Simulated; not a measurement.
# Li2O (111) on Al(111): work function and capacitance

How does Li2O (111) on Al(111) act as a gate dielectric or work-function layer?

Method: plane-wave DFT, PBE-D3(BJ), built-in PAW.

## 1. The structure

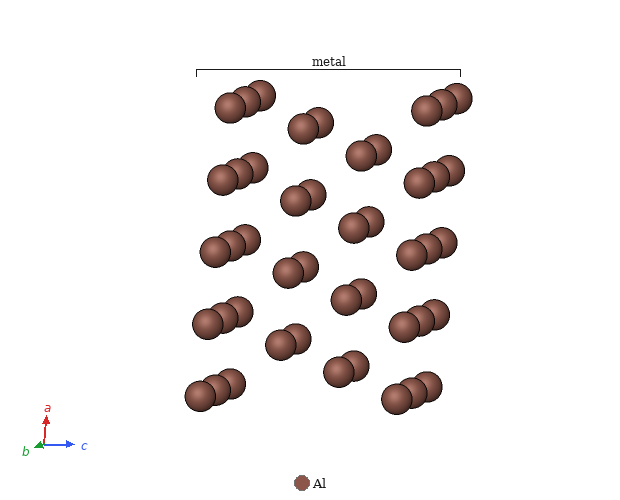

Start, viewed from the side, with the c axis across the page; aluminium brown. 2×1×1 cells are drawn. Some periodic images of atoms are drawn too.

The cell holds 16 atoms: 16 Al. Its edges and angles: a = 5.658 Å, b = 5.658 Å, c = 25.083 Å, α = 90.0°, β = 90.0°, γ = 120.0°. Vacuum lies along c.

## 2. The bare metal

The metal alone, strained to the film's lattice, gives the work function from which the change is counted. The dipole correction removes the false field that a one-sided slab makes across the periodic vacuum, so each face gets a flat vacuum level of its own.

File input.yaml:

```yaml
crystal:
  lattice:
    - [5.6583213099, 0.0, 0.0]
    - [-2.8291606562, 4.9002499864, 0.0]
    - [0.0, 0.0, 25.0833969984]
  atoms:
    - { symbol: Al, position: [0.0, 0.0, 0.358803076] }
    - { symbol: Al, position: [0.0, 0.5, 0.358803076] }
    - { symbol: Al, position: [0.5, 0.0, 0.358803076] }
    - { symbol: Al, position: [0.5, 0.5, 0.358803076] }
    - { symbol: Al, position: [0.33333333, 0.16666667, 0.4529343587] }
    - { symbol: Al, position: [0.33333333, 0.66666667, 0.4529343587] }
    - { symbol: Al, position: [0.83333333, 0.16666667, 0.4529343587] }
    - { symbol: Al, position: [0.83333333, 0.66666667, 0.4529343587] }
    - { symbol: Al, position: [0.16666667, 0.33333333, 0.5470656413] }
    - { symbol: Al, position: [0.16666667, 0.83333333, 0.5470656413] }
    - { symbol: Al, position: [0.66666667, 0.33333333, 0.5470656413] }
    - { symbol: Al, position: [0.66666667, 0.83333333, 0.5470656413] }
    - { symbol: Al, position: [0.0, 0.0, 0.641196924] }
    - { symbol: Al, position: [0.0, 0.5, 0.641196924] }
    - { symbol: Al, position: [0.5, 0.0, 0.641196924] }
    - { symbol: Al, position: [0.5, 0.5, 0.641196924] }
kpoints:
  mp_grid: { grid: [6, 6, 1] }
hamiltonian:
  xc: pbe
  dispersion: d3bj
scf:
  occupations: { method: fermi_dirac, width: 0.1 }
  convergence: { dr2_threshold: 1.0e-09 }
efield:
  axis: 3
  dipole_correction: true
  ramp_position: 0.97
  ramp_width: 0.06
relax:
  f_tol: 0.005
  max_steps: 90
  constraints: [{ sites: [0, 1, 2, 3, 4, 5, 6, 7] }]
output:
  write_potential: true
  write_density: true
  volumetric_format: npy
```

Started as:

```console
> dft run input.yaml --threads 4 --pin off --max-ram 8192MiB --backend cpu --events-out ev --progress --plain --runs-dir out
```

Numbers of over 12 decimals in the logs are rounded to 6 here.

Log:

```text
Engine: dft, aarch64-unknown-linux-gnu
Pseudopotentials: kind: paw
Pseudopotential: Al, paw, valence charge 3, recommended cutoff 420 eV (normal), Al.paw
Functional definition: PBE
  parameter kappa = 0.804
  parameter beta = 0.066725
  exchange = pbe_x(kappa = kappa, mu = beta*pi^2/3)
  correlation = pbe_c(beta = beta)
Crystal: 16 atoms, lattice volume = 695.492 Å³
Basis set: ecut = 420 eV, 13619 PW (Γ), exchange–correlation on 80×80×360 points (8 copies of the dense FFT grid, shifted against one another)
Bands: 40, of which v1, the nominal top of the filled ones, is band 24 counted from 1 (23 counted from 0)
Symmetry: 24 space group operations
k-points: 7 of 36 (time reversal used)
Non-local potential: Al, projectors of the file, l = 0: 2, l = 1: 2, l = 2: 1
PAW form: soft (Blöchl's): semilocal exchange-correlation on the pseudo side does not see the compensation charge
PAW one-centre angular grid: Al, 110 points (default); XC on 64 Gauss nodes
Initial density: superposition of atomic densities (neutral atoms: chi_scale 0, normalization atom), corrected by the library's trained network
Initial wavefunctions: pseudopotential atomic-orbital guess
Functional: x = pbe(κ = 0.804, μ = 0.219515), c = pbe(β = 0.066725)
SCF iter   1: F=—  HF=-8601.326789 eV  |F-HF|=—  |Δ(HF+E_count)|=         —  Δρ=1.50e-3  dr2=2.23e-1  ethr=1.77e-3  p=0.000 e·Å  D=1.23e-14 V/Å  ΔV_dip=-0.00 eV  dr2_dipole=5.94e-7  V_vac-E_F(+/−)=4.00/4.00 eV  ⟨swp⟩=10.9  Hψ=1726  notcnv=0  defer=1
efield: sawtooth ramp at fractional position 0.9700 (set: `efield.ramp_position`, or a place that a band, a saddle search or an elastic batch's reference lends), width 0.0600; the density the first Hamiltonian is built on has a dipole p = 0.000 e·Å; the dipole correction subtracts the counter field D = 1.23e-14 V/Å, which shifts the + side's vacuum level by -0.00 eV against the − side's; the planar-averaged density in the ramp window peaks in size at 8.1e-6 e/Å³
preconditioner: auto → LDOS  [metal: Δε(μ)=0.049 eV  Ē_g=6.272 eV  σ=0.100 eV  W_gap=0.12  n_scr=66 (ndim 8)  ℏωp=9.8 eV  f_vac=0.517  D(μ)=7.59/eV (n_scr^D=40)  β→1.0]
SCF iter   2: F=—  HF=-8601.311010 eV  |F-HF|=—  |Δ(HF+E_count)|=   1.58e-2  Δρ=4.31e-4  dr2=2.14e-3  ethr=4.65e-4  p=-0.000 e·Å  D=-1.73e-5 V/Å  ΔV_dip=0.00 eV  dr2_dipole=4.43e-7  V_vac-E_F(+/−)=4.09/4.09 eV  ⟨swp⟩=2.6  Hψ=363  notcnv=0  defer=1
SCF iter   3: F=—  HF=-8601.311693 eV  |F-HF|=—  |Δ(HF+E_count)|=   6.83e-4  Δρ=1.30e-4  dr2=3.96e-4  ethr=4.45e-6  p=-0.000 e·Å  D=-5.67e-6 V/Å  ΔV_dip=0.00 eV  dr2_dipole=5.66e-9  V_vac-E_F(+/−)=4.09/4.09 eV  ⟨swp⟩=3.1  Hψ=587  notcnv=0  defer=1
SCF iter   4: F=—  HF=-8601.311715 eV  |F-HF|=—  |Δ(HF+E_count)|=   2.21e-5  Δρ=2.97e-5  dr2=2.18e-5  ethr=8.25e-7  p=-0.000 e·Å  D=-2.75e-6 V/Å  ΔV_dip=0.00 eV  dr2_dipole=1.21e-9  V_vac-E_F(+/−)=4.10/4.10 eV  ⟨swp⟩=3.0  Hψ=480  notcnv=0  defer=1
SCF iter   5: F=—  HF=-8601.311450 eV  |F-HF|=—  |Δ(HF+E_count)|=   2.64e-4  Δρ=7.97e-6  dr2=5.73e-7  ethr=4.54e-8  p=-0.000 e·Å  D=-1.03e-6 V/Å  ΔV_dip=0.00 eV  dr2_dipole=6.46e-11  V_vac-E_F(+/−)=4.10/4.10 eV  ⟨swp⟩=2.1  Hψ=423  notcnv=0  defer=1
SCF iter   6: F=—  HF=-8601.311462 eV  |F-HF|=—  |Δ(HF+E_count)|=   1.18e-5  Δρ=2.06e-6  dr2=6.42e-8  ethr=1.19e-9  p=-0.000 e·Å  D=-3.90e-7 V/Å  ΔV_dip=0.00 eV  dr2_dipole=3.03e-12  V_vac-E_F(+/−)=4.10/4.10 eV  ⟨swp⟩=2.3  Hψ=486  notcnv=0  defer=1
SCF iter   7: F=—  HF=-8601.311462 eV  |F-HF|=—  |Δ(HF+E_count)|=   1.10e-7  Δρ=3.04e-7  dr2=2.15e-9  ethr=1.34e-10  p=-0.000 e·Å  D=-6.53e-8 V/Å  ΔV_dip=0.00 eV  dr2_dipole=1.34e-13  V_vac-E_F(+/−)=4.10/4.10 eV  ⟨swp⟩=2.3  Hψ=444  notcnv=0  defer=1
SCF iter   8: F=-8601.311462 eV  HF=-8601.311462 eV  |F-HF|=1.24e-10  |Δ(HF+E_count)|=   2.74e-9  Δρ=3.90e-8  dr2=4.43e-11  ethr=2.08e-12  p=-0.000 e·Å  D=-2.32e-8 V/Å  ΔV_dip=0.00 eV  dr2_dipole=9.44e-14  V_vac-E_F(+/−)=4.10/4.10 eV  ⟨swp⟩=9.3  Hψ=1663  notcnv=0
SCF 1 converged in 8 iterations: F = -8601.311462 eV  dr2 = 4.43e-11
  greatest PAW one-centre occupation: 0.461 electrons in one spin orbital (limit 2), on the Al atom at site 3 (counted from 0), in its partial waves of l = 0
relax step   1: F+E_penalty+E_count = -8601.31146242 eV  Δ(F+E_penalty+E_count) = +0.000e0 eV  max|allowed force component| = 1.409e-1 eV/Å  Δτ_max = 0.0000 Å  (8 SCF iters, accepted)
Initial density: handed on by an earlier stage of this run
Initial wavefunctions: those handed on with the density
iter 1 solved again at ethr=1.06e-3 eV; its pass at ethr=3.10e-3 eV (dr2=5.08e-1 eV) is discarded
SCF iter   1: F=—  HF=-8601.393453 eV  |F-HF|=—  |Δ(HF+E_count)|=         —  Δρ=2.64e-3  dr2=5.13e-1  ethr=1.06e-3  p=-0.000 e·Å  D=-2.47e-8 V/Å  ΔV_dip=0.00 eV  dr2_dipole=4.36e-2  V_vac-E_F(+/−)=4.11/4.11 eV  ⟨swp⟩=1.3  Hψ=1337  notcnv=0  defer=2
efield: sawtooth ramp at fractional position 0.9700 (set: `efield.ramp_position`, or a place that a band, a saddle search or an elastic batch's reference lends), width 0.0600; the density the first Hamiltonian is built on has a dipole p = -0.000 e·Å; the dipole correction subtracts the counter field D = -2.47e-8 V/Å, which shifts the + side's vacuum level by +0.00 eV against the − side's; the planar-averaged density in the ramp window peaks in size at 2.2e-7 e/Å³
preconditioner: auto → LDOS  [metal: Δε(μ)=0.003 eV  Ē_g=6.346 eV  σ=0.100 eV  W_gap=0.01  n_scr=66 (ndim 8)  ℏωp=9.8 eV  f_vac=0.522  D(μ)=8.03/eV (n_scr^D=40)  β→1.0]
SCF iter   2: F=—  HF=-8601.350606 eV  |F-HF|=—  |Δ(HF+E_count)|=   4.28e-2  Δρ=8.11e-4  dr2=2.02e-2  ethr=1.06e-3  p=0.001 e·Å  D=2.79e-4 V/Å  ΔV_dip=-0.01 eV  dr2_dipole=4.51e-3  V_vac-E_F(+/−)=4.05/4.06 eV  ⟨swp⟩=2.4  Hψ=301  notcnv=0  defer=2
SCF iter   3: F=—  HF=-8601.351999 eV  |F-HF|=—  |Δ(HF+E_count)|=   1.39e-3  Δρ=2.42e-4  dr2=1.47e-3  ethr=4.21e-5  p=-0.000 e·Å  D=-1.95e-5 V/Å  ΔV_dip=0.00 eV  dr2_dipole=1.71e-5  V_vac-E_F(+/−)=4.04/4.04 eV  ⟨swp⟩=2.1  Hψ=384  notcnv=0  defer=2
SCF iter   4: F=—  HF=-8601.351965 eV  |F-HF|=—  |Δ(HF+E_count)|=   3.43e-5  Δρ=5.37e-5  dr2=7.56e-5  ethr=3.07e-6  p=-0.000 e·Å  D=-4.44e-5 V/Å  ΔV_dip=0.00 eV  dr2_dipole=1.13e-6  V_vac-E_F(+/−)=4.05/4.04 eV  ⟨swp⟩=2.9  Hψ=482  notcnv=0  defer=2
SCF iter   5: F=—  HF=-8601.351748 eV  |F-HF|=—  |Δ(HF+E_count)|=   2.17e-4  Δρ=1.60e-5  dr2=2.17e-6  ethr=1.58e-7  p=-0.001 e·Å  D=-1.59e-4 V/Å  ΔV_dip=0.00 eV  dr2_dipole=2.42e-7  V_vac-E_F(+/−)=4.05/4.04 eV  ⟨swp⟩=2.3  Hψ=434  notcnv=0  defer=2
[...]
SCF iter   6: F=—  HF=-8601.354226 eV  |F-HF|=—  |Δ(HF+E_count)|=   6.10e-8  Δρ=4.84e-7  dr2=7.35e-9  ethr=3.04e-10  p=-0.001 e·Å  D=-2.98e-4 V/Å  ΔV_dip=0.01 eV  dr2_dipole=8.98e-10  V_vac-E_F(+/−)=4.06/4.05 eV  ⟨swp⟩=2.9  Hψ=418  notcnv=0  defer=2
SCF iter   7: F=-8601.354226 eV  HF=-8601.354226 eV  |F-HF|=2.86e-10  |Δ(HF+E_count)|=   8.84e-9  Δρ=1.08e-7  dr2=2.62e-10  ethr=2.08e-12  p=-0.001 e·Å  D=-2.98e-4 V/Å  ΔV_dip=0.01 eV  dr2_dipole=4.45e-12  V_vac-E_F(+/−)=4.06/4.05 eV  ⟨swp⟩=9.1  Hψ=1621  notcnv=0
SCF 3 converged in 7 iterations: F = -8601.354226 eV  dr2 = 2.62e-10
relax step   3: F+E_penalty+E_count = -8601.35422560 eV  Δ(F+E_penalty+E_count) = -2.460e-3 eV  max|allowed force component| = 7.814e-3 eV/Å  Δτ_max = 0.0194 Å  (7 SCF iters, accepted)
SCF iter   1: F=—  HF=-8601.354417 eV  |F-HF|=—  |Δ(HF+E_count)|=         —  Δρ=6.78e-5  dr2=2.69e-4  ethr=1.05e-5  p=-0.001 e·Å  D=-2.98e-4 V/Å  ΔV_dip=0.01 eV  dr2_dipole=3.69e-8  V_vac-E_F(+/−)=4.06/4.05 eV  ⟨swp⟩=2.0  Hψ=590  notcnv=0  defer=2
efield: sawtooth ramp at fractional position 0.9700 (set: `efield.ramp_position`, or a place that a band, a saddle search or an elastic batch's reference lends), width 0.0600; the density the first Hamiltonian is built on has a dipole p = -0.001 e·Å; the dipole correction subtracts the counter field D = -2.98e-4 V/Å, which shifts the + side's vacuum level by +0.01 eV against the − side's; the planar-averaged density in the ramp window peaks in size at 1.0e-7 e/Å³
preconditioner: auto → LDOS  [metal: Δε(μ)=0.091 eV  Ē_g=6.317 eV  σ=0.100 eV  W_gap=0.22  n_scr=66 (ndim 8)  ℏωp=9.8 eV  f_vac=0.522  D(μ)=7.59/eV (n_scr^D=40)  β→1.0]
SCF iter   2: F=—  HF=-8601.354380 eV  |F-HF|=—  |Δ(HF+E_count)|=   3.75e-5  Δρ=3.39e-5  dr2=2.77e-5  ethr=5.61e-7  p=-0.001 e·Å  D=-3.12e-4 V/Å  ΔV_dip=0.01 eV  dr2_dipole=1.52e-6  V_vac-E_F(+/−)=4.06/4.05 eV  ⟨swp⟩=2.6  Hψ=504  notcnv=0  defer=2
SCF iter   3: F=—  HF=-8601.354259 eV  |F-HF|=—  |Δ(HF+E_count)|=   1.21e-4  Δρ=7.11e-6  dr2=1.79e-6  ethr=5.76e-8  p=-0.001 e·Å  D=-2.75e-4 V/Å  ΔV_dip=0.01 eV  dr2_dipole=2.83e-8  V_vac-E_F(+/−)=4.06/4.05 eV  ⟨swp⟩=2.4  Hψ=411  notcnv=0  defer=2
SCF iter   4: F=—  HF=-8601.354273 eV  |F-HF|=—  |Δ(HF+E_count)|=   1.38e-5  Δρ=1.82e-6  dr2=1.13e-7  ethr=3.72e-9  p=-0.001 e·Å  D=-2.72e-4 V/Å  ΔV_dip=0.01 eV  dr2_dipole=1.04e-9  V_vac-E_F(+/−)=4.06/4.05 eV  ⟨swp⟩=2.7  Hψ=480  notcnv=0  defer=2
SCF iter   5: F=—  HF=-8601.354273 eV  |F-HF|=—  |Δ(HF+E_count)|=   3.33e-8  Δρ=5.10e-7  dr2=5.38e-9  ethr=2.35e-10  p=-0.001 e·Å  D=-2.71e-4 V/Å  ΔV_dip=0.01 eV  dr2_dipole=6.43e-11  V_vac-E_F(+/−)=4.06/4.05 eV  ⟨swp⟩=2.4  Hψ=406  notcnv=0  defer=2
SCF iter   6: F=-8601.354273 eV  HF=-8601.354273 eV  |F-HF|=5.02e-10  |Δ(HF+E_count)|=   1.17e-8  Δρ=1.34e-7  dr2=2.12e-10  ethr=2.08e-12  p=-0.001 e·Å  D=-2.70e-4 V/Å  ΔV_dip=0.01 eV  dr2_dipole=1.07e-11  V_vac-E_F(+/−)=4.06/4.05 eV  ⟨swp⟩=9.4  Hψ=1692  notcnv=0
SCF 4 converged in 6 iterations: F = -8601.354273 eV  dr2 = 2.12e-10
relax step   4: F+E_penalty+E_count = -8601.35427285 eV  Δ(F+E_penalty+E_count) = -4.725e-5 eV  max|allowed force component| = 8.915e-4 eV/Å  Δτ_max = 0.0042 Å  (6 SCF iters, accepted)
NSCF: frozen V_eff on 7 k-points
the search or the solves at the SCF's close seem to have found levels that the self-consistency loop had missed (the run counts 1). By its estimate they hold under 1e-12 electrons; where the run keeps them, the occupations were computed again with them
WARN: The input density's exchange-correlation potential varies sharply where the density is thin. Do not read a vacuum level from v_tot or v_xc, or from such a field of the output density. On a cell that repeats whose density bears no net charge and no dipole along the vacuum's axis use v_es (v_loc + v_h of the components); under efield.dipole_correction with no amplitude use v_es + v_field, which holds any external [...]
SCF converged after 6 iterations
Free energy (F): -8601.354273 eV
Harris-Foulkes:  -8601.354273 eV  (|F-HF|=5.02e-10)
Internal energy: -8601.105884 eV  (E = F + TS)
E sigma→0 (E₀):  -8601.230078 eV
Entropy (-TS):   -0.248389 eV (-15.524 meV/atom)
Fermi energy:    0.535111 eV
Dipole field:    D = -0.000267 V/Å  (p = -0.001028 e·Å, saw-weighted, corrected)
Work function:   Φ+ = 4.0573 eV   Φ− = 4.0506 eV
Levels:          The Fermi level and band energies are counted from a zero that moves with the ramp; work functions are not
--- Per-component energies (eV) ---
  E_band       = -177.115063
  E_kinetic    = 355.798516
  E_local      = -12422.345432  (includes V_loc(G=0)·N_el)
  E_nonlocal   = 167.450719
  E_hartree    = 6117.899116
  E_xc         = -629.690457
  E_vxc        = -455.044663  (∫ρ·V_xc dr)
  E_paw        = -7477.555366  (= ΣΔE_a)
  E_vpaw       = -58.771823  (= ΣTr[D̂ρ^β])
  E_aug_tail   = -0.000034  (compensation charges beyond the density's cutoff)
  E_efield     = 0.000000  (sawtooth field / dipole correction)
  E_vefield    = -0.000656  (∫n·V_field dr)
  E_ewald      = 5291.505623
  E_disp       = -4.168568  (pairwise vdW)
  E_smearing   = -0.248389  (= −TS)
  E_closure    = 0.000000  (closes the sum)
  Σ components = -8601.354273   (vs F -8601.354273, Δ=0.00e0)
--- Forces (eV/Å), atoms counted from 1 ---
  atom   1  Al     0.00000000    -0.00000000     0.09415667
  atom   2  Al     0.00000000    -0.00000000     0.09415667
  atom   3  Al     0.00000000    -0.00000000     0.09415667
  atom   4  Al     0.00000000    -0.00000000     0.09415667
  atom   5  Al    -0.00000000     0.00000000    -0.09384196
  atom   6  Al    -0.00000000     0.00000000    -0.09384196
  atom   7  Al    -0.00000000    -0.00000000    -0.09384196
  atom   8  Al    -0.00000000    -0.00000000    -0.09384196
  atom   9  Al     0.00000000     0.00000000     0.00057525
  atom  10  Al    -0.00000000     0.00000000     0.00057525
  atom  11  Al    -0.00000000     0.00000000     0.00057525
  atom  12  Al    -0.00000000     0.00000000     0.00057525
  atom  13  Al    -0.00000000     0.00000000    -0.00089146
  atom  14  Al    -0.00000000     0.00000000    -0.00089146
  atom  15  Al    -0.00000000     0.00000000    -0.00089146
  atom  16  Al    -0.00000000     0.00000000    -0.00089146
  max |Σ_I F_I| component: 5.99e-6 eV/Å
--- Band table (eV; the first three rows and the last of 7) ---
  k-point 0: bands = [... 20 lower, -1.4146, -1.4146, -1.4146, -0.0212, 0.4971, 0.4971, 0.4971, 0.6443, ... 12 higher]
  k-point 1: bands = [... 20 lower, -0.8438, -0.6333, -0.6333, -0.1349, -0.1349, 0.1381, 0.4020, 1.0849, ... 12 higher]
  k-point 2: bands = [... 20 lower, -0.3876, -0.3876, 0.2077, 0.6097, 0.8320, 0.8320, 1.2537, 1.4799, ... 12 higher]
  k-point 6: bands = [... 20 lower, -1.0456, -0.1147, -0.1123, 1.0069, 1.7390, 1.7390, 1.7390, 2.5497, ... 12 higher]
--- Relaxed structure (4 steps of the walk, 4 accepted, 0 SCFs on fresh bases) ---
  F+E_penalty+E_count = -8601.35427285 eV   max|allowed force component| = 8.915e-4 eV/Å
  atoms:
    - { symbol: Al, position: [0.0, 0.0, 0.358803076] }
    - { symbol: Al, position: [5.551115123125783e-17, 0.5, 0.358803076] }
    - { symbol: Al, position: [0.5, 0.0, 0.358803076] }
    - { symbol: Al, position: [0.5, 0.500000, 0.358803076] }
    - { symbol: Al, position: [0.333333, 0.166667, 0.452934] }
    - { symbol: Al, position: [0.333333, 0.666667, 0.452934] }
    - { symbol: Al, position: [0.833333, 0.166667, 0.452934] }
    - { symbol: Al, position: [0.833333, 0.666667, 0.452934] }
    - { symbol: Al, position: [0.166667, 0.333333, 0.543680] }
    - { symbol: Al, position: [0.166667, 0.833333, 0.543680] }
    - { symbol: Al, position: [0.666667, 0.333333, 0.543680] }
    - { symbol: Al, position: [0.666667, 0.833333, 0.543680] }
    - { symbol: Al, position: [-2.7062408586109357e-18, 0, 0.636435] }
    - { symbol: Al, position: [5.551115123125783e-17, 0.5, 0.636435] }
    - { symbol: Al, position: [0.5, 0.0, 0.636435] }
    - { symbol: Al, position: [0.5, 0.500000, 0.636435] }
```

The job ended after 27 s (4 threads of Arm Neoverse N1, shared host; peak memory 1 GiB; 1.8 min of CPU time).

Step by step:

| step | energy less that of the first step (eV) | largest force component (eV/Å) |
| --- | --- | --- |
| 1 | 0.0000 | 0.1409 |
| 2 | -0.0403 | 0.0734 |
| 3 | -0.0428 | 0.0078 |
| 4 | -0.0428 | 0.0009 |

Forces are held to the 24 operations that the run works with; a distortion that breaks them can't arise in this run.

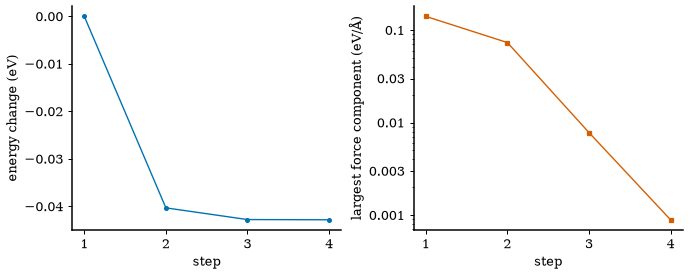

Energy and largest force along the relaxation.

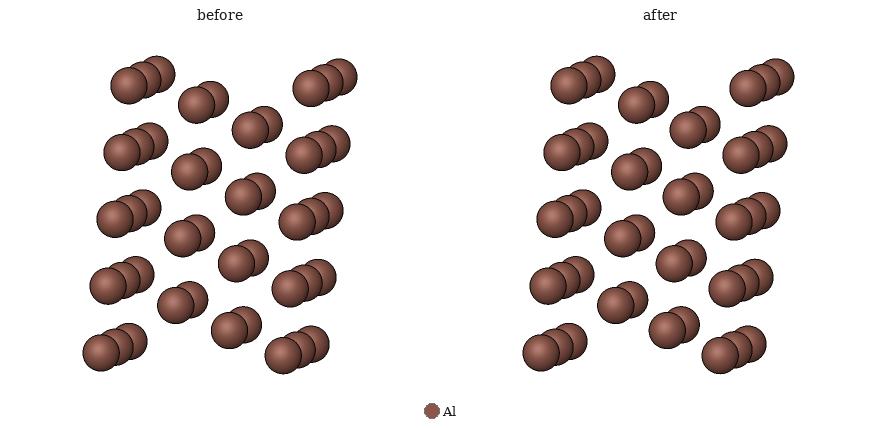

Before and after, at one scale.

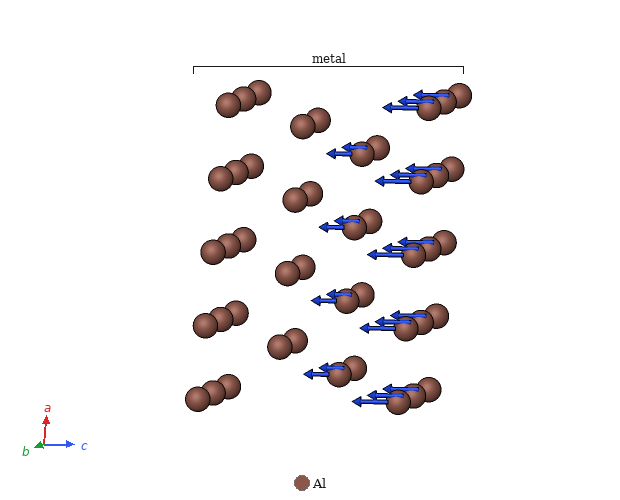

Displacements in the relaxation, exaggerated; the longest in the cell stands for 0.12 Å. 2×1×1 cells are drawn. Some periodic images of atoms are drawn too.

The atoms that moved most (Å):

```csv
atom,dx,dy,dz,length
Al13,0.000,0.000,-0.119,0.119
Al14,0.000,0.000,-0.119,0.119
Al15,0.000,0.000,-0.119,0.119
Al16,0.000,0.000,-0.119,0.119
Al9,0.000,0.000,-0.085,0.085
Al10,0.000,0.000,-0.085,0.085
Al11,0.000,0.000,-0.085,0.085
Al12,0.000,0.000,-0.085,0.085
```

This step gave:

```yaml
energy_at_zero_smearing: -8601.2301 eV
work_function_upper_face: 4.057 eV
dipole_along_the_normal: -0.001028 e·Å
```

Running mean over 2.361 and then 2.667 Å of the planar mean; the ramp of the sawtooth is left out. The electron's electrostatic potential energy less the Fermi level by z:

| z (Å) | electron's electrostatic potential energy less the Fermi level (eV) |
| --- | --- |
| 4 | 4.05 |
| 6 | 3.66 |
| 8 | -1.10 |
| 10 | -4.61 |
| 12 | -4.89 |
| 14 | -4.84 |
| 16 | -3.65 |
| 18 | 2.00 |
| 20 | 4.02 |
| 22 | 4.06 |

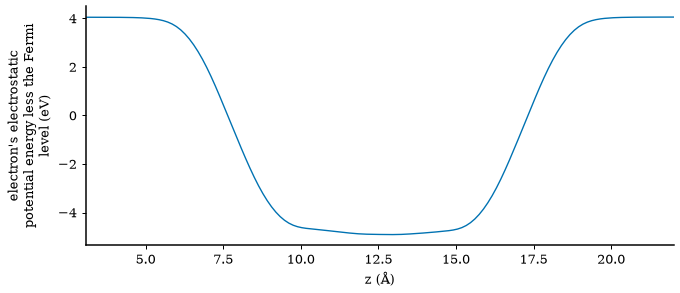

Electron's electrostatic potential energy less the Fermi level, plotted against z.

The relaxation took 4 steps and lowered the energy by 0.043 eV; the largest force on the free atoms ends at 8.9e-4 eV/Å.

The work function of the upper face is 4.06 eV.

[end of part 1 of 7]

[Logs are printed without paths, hosts, clocks, repeated set-up lines and the standing remarks that a program may print on its own settings, such as how far it seeks lower states.]

[Hosts, paths, dates, database ids (printed as entryN), source tags and the programs' standing remarks are cut or masked in the printed files.]

[Maps of the electrostatic potential energy from the program leave out the sawtooth potential of an applied field or a dipole correction, so their vacuum need not be flat; planar profiles and work functions include it.]
